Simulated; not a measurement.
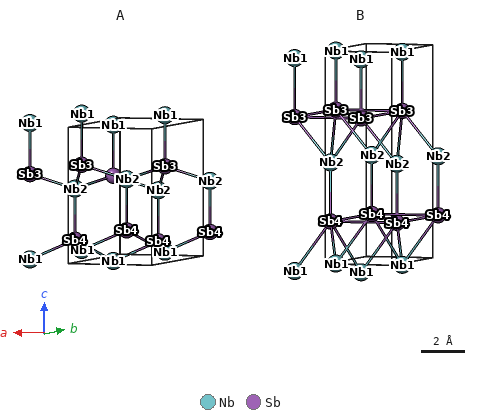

Two geometries of a crystal of NbSb (built on the wurtzite type), drawn at one scale. One is the start of a relaxation, the other its converged end. Style: ball-and-stick. Shown: the cell of the calculation, repeated 2 × 2 × 1 with one cell outlined, from a free direction.

The calculation used DFT PBEsol, scalar-relativistic, plane waves, PAW. Settings: plane-wave cutoff 420 eV; k-point mesh 10 × 10 × 6; occupations gaussian; smearing width 0.05 eV; no spin polarisation; cell and atoms relaxed; force threshold 0.01 eV/Å; at most 60 steps.

> Which one is relaxed?

Structure B is the relaxed one. The energy falls by 1657 meV per atom in 20 accepted moves (23 points after the start). Largest force component: 0.31 eV/Å at the start, 0.0022 eV/Å at the end. The pressure goes from 49.16 to −0.01 GPa. The SCF was repeated 3 times at an unchanged geometry on a basis and grid sized afresh for the cell, which shifted the energy by 157 meV per atom at most. The largest moves relative to the cell, 0.49 Å, are those of Nb1, Nb2, Sb3 and Sb4. Sb3 goes along +c. By element the largest moves are Sb 0.49 Å, Nb 0.49 Å. The volume changes by −0.9 %, with a = b 3.932 → 3.133 Å (−20.3 %), c 6.440 → 10.055 Å (+56.1 %). Among the contacts that change: Nb1–Nb1 3.932 → 3.133 Å, Sb3–Sb3 3.932 → 3.133 Å, Nb1–Sb4 2.409 → 2.880 Å, Nb1–Sb3 2.414 → 2.786 Å. Among the angles between lasting bonds that change: Sb4–Nb1–Sb4 109.4° → 65.9°, Nb1–Sb4–Nb1 109.4° → 65.9°, Sb3–Nb1–Sb4 109.6° → 141.1°. The space group stays P6_3mc (No. 186). The run took about 7 core-minutes on a shared host.
